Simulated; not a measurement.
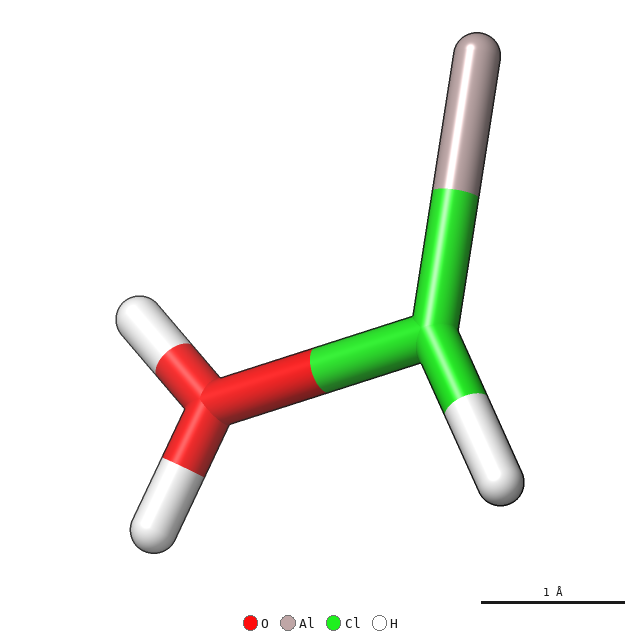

The picture shows the input geometry.

Input file:

```yaml
crystal:
  periodic: [false, false, false]
  atoms:
    - {symbol: O, position_ang: [-0.656882, 0.112823, -0.646706]}
    - {symbol: Al, position_ang: [1.402237, -1.829278, 0.644724]}
    - {symbol: Cl, position_ang: [0.632590, 0.051905, 0.697070]}
    - {symbol: H, position_ang: [-0.868869, -0.640159, -1.220751]}
    - {symbol: H, position_ang: [-1.206573, 0.877339, -0.877767]}
    - {symbol: H, position_ang: [0.688371, 1.233976, 1.304110]}
basis:
  gaussian: {orbitals: def2-SVP}
total_charge: 1
hamiltonian: {xc: pbe, dispersion: d4}
relax: {f_tol: 0.03, max_steps: 250}
```

It was started with:

```sh
dft run in.yaml --threads 2 --pin off --events-out ev --progress --plain --max-ram 4352MiB
```

Output (its end):

```
705 factors; their error is unknown
mean field -21190.48624890 eV, -778.7360062198 hartree, gradient 2.3e-5 eV, S^2 0.000000; 1 other end points of the search recorded, 0 dependent functions left out
the calculation of the forces begins
reference -21190.48628341 eV, -778.7360074877 hartree; 20, 20 occupied and 45, 45 virtual orbitals, 705 factors
Total energy: -21190.58624861 eV, -778.7396811411 hartree
Atom 0 at    -0.719556    -0.495335    -0.941356 Å, force     0.003496    -0.000367     0.003347 eV/Å
Atom 1 at     1.023392    -1.383550    -0.242757 Å, force     0.002553     0.000086     0.000935 eV/Å
Atom 2 at     0.505398     0.712062     1.723147 Å, force     0.001877     0.000606    -0.001569 eV/Å
Atom 3 at    -1.274508    -0.802433    -1.692073 Å, force    -0.003082    -0.004094    -0.004137 eV/Å
Atom 4 at    -1.126764     0.328866    -0.593429 Å, force    -0.003459     0.006067     0.000358 eV/Å
Atom 5 at     1.582913     1.446996     1.647148 Å, force    -0.001385    -0.002297     0.001066 eV/Å
Dipole moment:    -0.186670    -0.069077    -0.725726 e Å
```

The run behind this (6 atoms in its input) needed 18 s of wall time on 2 threads of Arm Neoverse V2. The host was shared, and the program was a development build.
